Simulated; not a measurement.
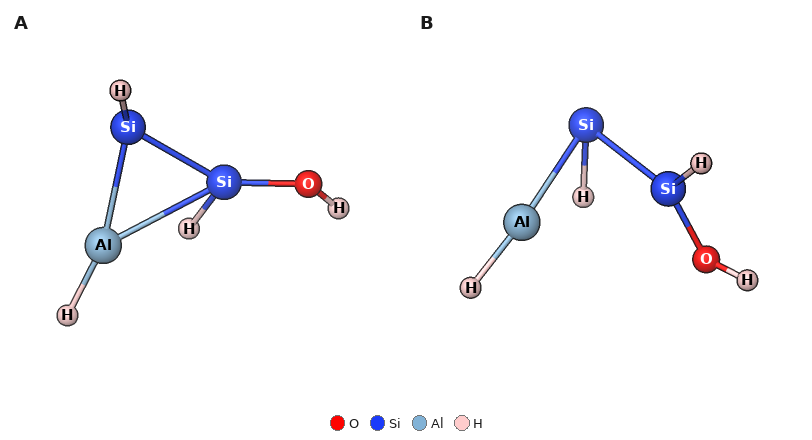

2 stationary structures of one formula. The species has charge +1 and is a spin singlet. Geometries: PBE0-D4/def2-TZVP. Electronic energies: PBE-D4/def2-TZVPP, without zero-point energy. No frequency run is at hand to confirm each as a minimum. Each is one conformer, not always the lowest.

Which structure is the most stable?

B is lowest (C1); A lies 4.1 kcal/mol above it (C1).

Two timed runs behind this (PBE-D4/def2-TZVPP; inputs of 8 atoms) took 3 s of wall time each, on 2 threads of Arm Neoverse V2. The hosts were shared with other jobs. The program was a development build.
